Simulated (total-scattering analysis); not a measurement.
# The surroundings of an atom in liquid B₂O₃

70 atoms of liquid B₂O₃ at 1720 K were simulated by ab initio molecular dynamics, DFT, PBE, plane waves, PAW, Nose-Hoover chain, no spin, fixed volume, run in the unnamed code. The density is 1.55 g/cm³, the mean pressure −2.1 GPa. All curves are averages over 0.6 ps. Such a short run of a small cell gives bond lengths well, but not slow rearrangements or the number of rare bonds. It starts from the last frame of a classical run.

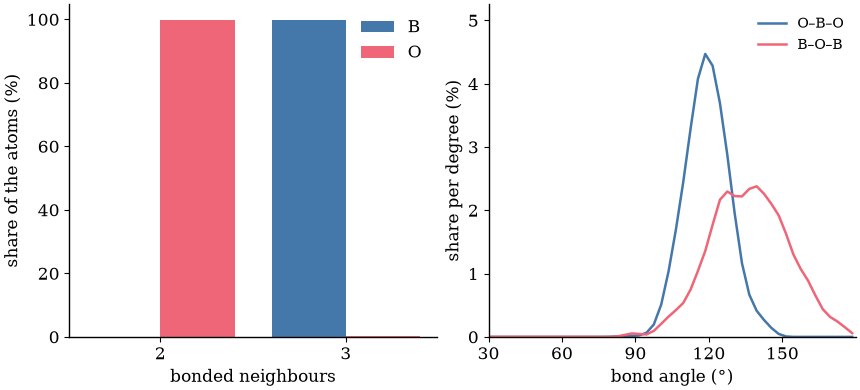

Two atoms count as bonded up to 1.78 Å for B–O, the first minimum of their pair function; no other pairs are counted. Nearly all B atoms have three neighbours. Nearly all O atoms have two neighbours. The O–B–O angle is most often about 119°, near the 120° in a flat triangle. The B–O–B angle is most common between 124° and 148°, the angle at the corner that two polyhedra share.

Measured cost: 54 min on 4 threads of Arm Neoverse V2, shared host (unnamed code, dynamics of 811 steps, PBE, B2O3, 70 atoms, k-mesh 1×1×1, cutoff 420 eV).
